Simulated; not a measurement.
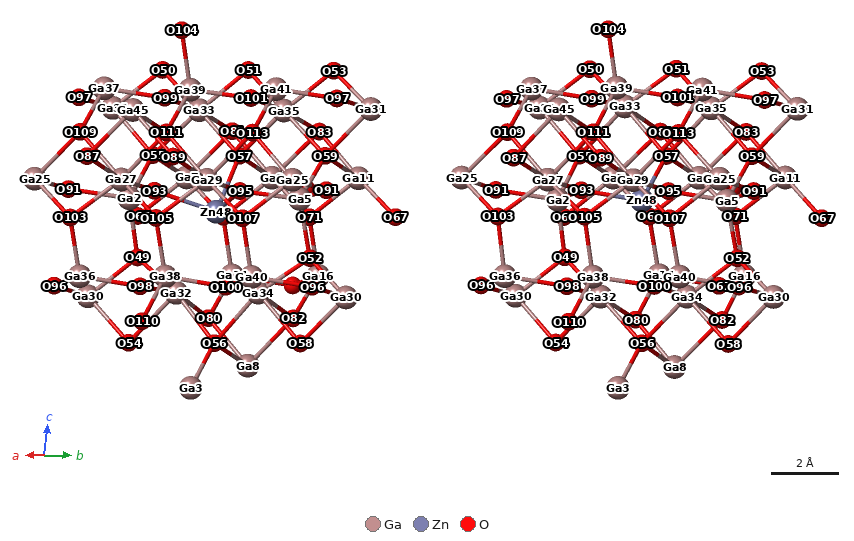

Two geometries of a defect cell of composition Ga$_{47}$ZnO$_{71}$ (cell charge −1), drawn at one scale. One is the start of a relaxation, the other its converged end. A ball-and-stick model of the atoms within 5.8 Å of the atom that moves most (axes of the cell of the calculation (origin shifted)), seen from a free direction.

Theory: DFT, PBEsol, PAW, plane waves. Set-up: plane-wave cutoff 420 eV; k-point mesh 1 × 1 × 1; mesh shifted by (0.25, 0.25, 0.25); collinear spin; atoms relaxed in a fixed cell; force threshold 0.03 eV/Å; at most 80 steps.

Which one is relaxed?

Answer. The left one is the relaxed one. The energy falls by 1.673 eV per cell of the calculation in 8 geometry steps. The largest force component goes from 1.5 to 0.0064 eV/Å. The Zn atom moves most: 0.35 Å along [−1 0 −2]. Largest moves by element: Zn 0.35 Å, Ga 0.15 Å, O 0.08 Å. The cell doesn't change. Some distances before and after: O–Zn 1.929 → 2.113 Å, Ga–O 2.046 → 2.190 Å, O–Zn 1.839 → 1.970 Å, Ga–O 2.138 → 2.027 Å. Bond angles that change, for instance: O–Zn–O 113.5° → 100.7°, O–Zn–O 106.0° → 94.7°, O–Zn–O 105.2° → 94.8°. The program noted that the starting moments weren't kept.

Limits of the set-up: the cell is charged, on a uniform background, and energies carry no finite-size correction.

The PBEsol relaxation behind this (119 atoms in its input) took 31 s of wall time on one NVIDIA GB300 GPU, with 8 threads of Arm Neoverse V2. The command was `dft run in.yaml --threads 8 --pin off --max-ram 118750MiB --runs-dir r --events-out ev --progress --plain --backend cuda --devices 0,`. The host was shared, and the program was a development build.
